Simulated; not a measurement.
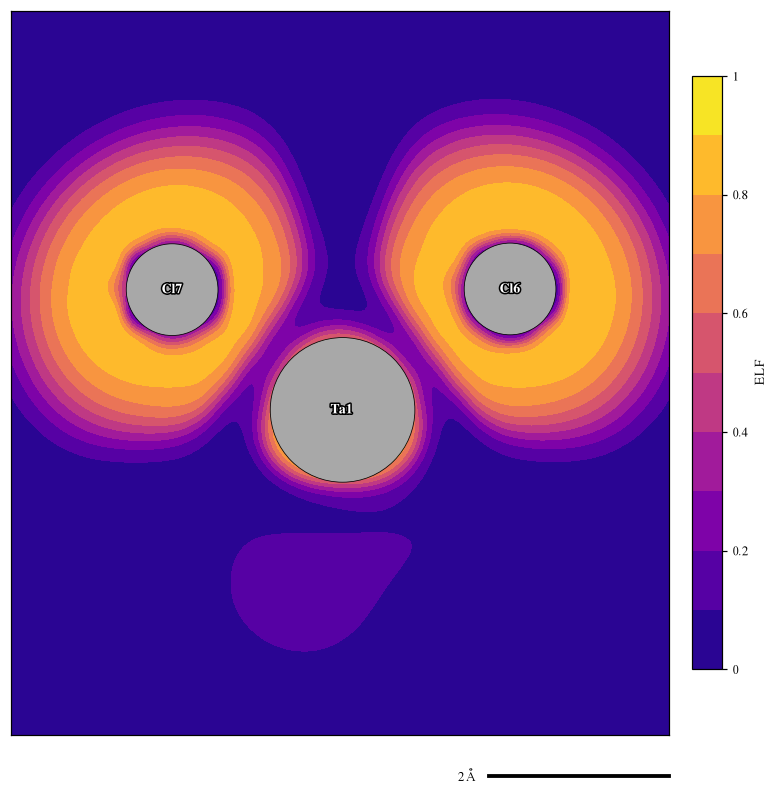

*CH$_{2}$Cl$_{3}$Ta (Ta(CH2)Cl3). Electron localisation function on the plane of atoms Cl6, Ta1 and Cl7. Grey discs cover the atomic cores.*

Geometry: r2SCAN-D4/def2-SVP; core potentials replace the inner electrons of Ta.

Level of theory: RKS PBE0-D4/def2-TZVP.

The calculation's input:

```
crystal:
  periodic: [false, false, false]
  atoms:
    - {symbol: Ta, position_ang: [0.034647, 0.062878, -0.721956]}
    - {symbol: C, position_ang: [0.023010, 0.033953, 1.188419]}
    - {symbol: H, position_ang: [-0.805531, 0.448792, 1.786001]}
    - {symbol: H, position_ang: [0.804656, -0.467769, 1.782538]}
    - {symbol: Cl, position_ang: [2.237204, -0.099297, -1.338031]}
    - {symbol: Cl, position_ang: [-1.218706, 1.884655, -1.328824]}
    - {symbol: Cl, position_ang: [-1.075280, -1.863221, -1.368136]}
basis:
  gaussian: {orbitals: def2-TZVP, initial_orbitals: start.molden}
hamiltonian: {xc: pbe0, dispersion: d4}
scf: {omitted_lower_state_checks: [starts]}
output: {orbitals: {seedname: orbitals}}
```

Run with:

```sh
dft run in.yaml --threads 4 --pin off --events-out ev --progress --plain --max-ram 3916MiB
```

Q: Describe what can be read from this map.

A: The section cuts through Ta and Cl sites.
Ta–Cl (2.29 Å): the ELF peaks at about 0.85 in the valence shell of Cl, 0.8 Å from its nucleus, and is about 0.40 at the midpoint.

Timing: the PBE0-D4/def2-TZVP single point behind this (7 atoms in its input) took 3.6 s on 4 threads of Arm Neoverse V1. The host was shared with other jobs. The program was a development build.
